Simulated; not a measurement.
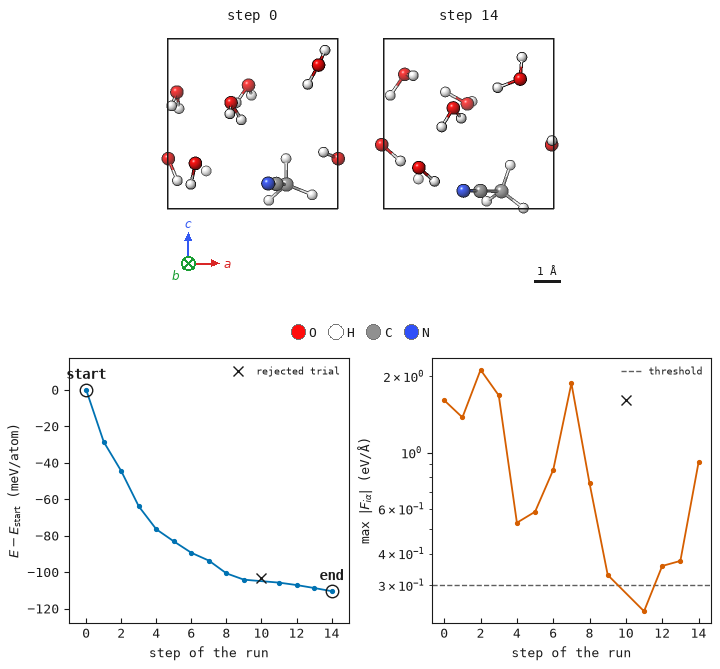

First and last geometry of a relaxation of an amorphous cell of composition H15C2NO6, with the history of the run. A ball-and-stick model of the cell of the calculation, seen along the b axis.

The cell holds 6 H2O + 1 CH3CN. The run prepares the start of a later molecular dynamics calculation, from a guessed geometry.

All numbers below come from DFT PBE-D3(BJ), scalar-relativistic, plane waves, PAW.

Input
```yaml
crystal:
  lattice:
    - [6.647137, 0.0, 0.0]
    - [0.0, 6.647137, 0.0]
    - [0.0, 0.0, 6.647137]
  atoms:
    - { symbol: O, position: [1.0034135, 0.5177646, 0.2941372] }
    - { symbol: H, position: [1.0566682, 0.4771142, 0.1647411] }
    - { symbol: H, position: [0.9167504, 0.407223, 0.3328922] }
    - { symbol: O, position: [0.0539143, 0.5584033, 0.6861063] }
    - { symbol: H, position: [0.0664097, 0.6663733, 0.5890588] }
    - { symbol: H, position: [0.0228879, 0.4414493, 0.6049213] }
    - { symbol: O, position: [0.4753426, 0.620006, 0.7265827] }
    - { symbol: H, position: [0.4927215, 0.7521216, 0.6676308] }
    - { symbol: H, position: [0.4038755, 0.544856, 0.6242264] }
    - { symbol: O, position: [0.162838, 0.1020535, 0.2665076] }
    - { symbol: H, position: [0.1360315, 0.1744764, 0.142943] }
    - { symbol: H, position: [0.2263953, -0.021281, 0.2219998] }
    - { symbol: O, position: [0.8874208, 0.0359038, 0.8452424] }
    - { symbol: H, position: [0.9255256, 0.1461836, 0.932525] }
    - { symbol: H, position: [0.8243296, 0.1012867, 0.7313281] }
    - { symbol: O, position: [0.3726453, 0.2341091, 0.623586] }
    - { symbol: H, position: [0.4325494, 0.3206696, 0.5228355] }
    - { symbol: H, position: [0.3653383, 0.1039841, 0.558425] }
    - { symbol: C, position: [0.6983837, 0.6826973, 0.1425679] }
    - { symbol: C, position: [0.6390282, 0.4711216, 0.1455776] }
    - { symbol: "N", position: [0.5911501, 0.3004579, 0.1480053] }
    - { symbol: H, position: [0.6962071, 0.7441415, 0.2948425] }
    - { symbol: H, position: [0.850043, 0.6979489, 0.0814571] }
    - { symbol: H, position: [0.5946658, 0.769132, 0.0490836] }
basis:
  ecutwfc: 420.0
kpoints:
  mp_grid: { grid: [1, 1, 1] }
hamiltonian:
  xc: pbe
  dispersion: d3bj
scf:
  occupations: { method: fermi_dirac, width: 0.05 }
  lower_state_search: "off"
relax:
  f_tol: 0.3
  max_steps: 15
  adjacent_minimum: "off"
```

Command:
```bash
dft run input.yaml --threads 1 --pin off --max-ram 3072MiB --backend cpu --events-out ev --progress --plain --runs-dir out
```

**Read the history and describe the run.**

The relaxation stopped without meeting its thresholds, so the last structure isn't shown to be converged. It used up its limit of 15 steps. The atom that moves furthest is H6 (1.56 Å roughly along [1 0 1]). By element the largest moves are H 1.56 Å, N 0.95 Å, O 0.88 Å, C 0.59 Å. The cell stays as it was. Some distances before and after: O4–H5 0.969 → 0.999 Å, O10–H11 0.969 → 0.993 Å, C20–N21 1.178 → 1.162 Å, C19–C20 1.461 → 1.445 Å. Among the angles between lasting bonds that change: H5–O4–H6 104.0° → 101.4°, H2–O1–H3 104.0° → 101.9°. After 13 accepted moves (14 points after the start) the energy has fallen by 110 meV per atom. The largest force component goes from 1.6 to 0.91 eV/Å. The line search rejected the trial step at point 10 of the run, counted from 0. The forces were under the threshold at step 11 (counted from 0), but the run went on from there. Cost: 29 s on 1 thread of Arm Neoverse V2, on a shared host, peak memory 0.34 GiB.

Limits of the set-up: the periodic images lie only 6.6 Å apart, so the values are limited by the cell's size.
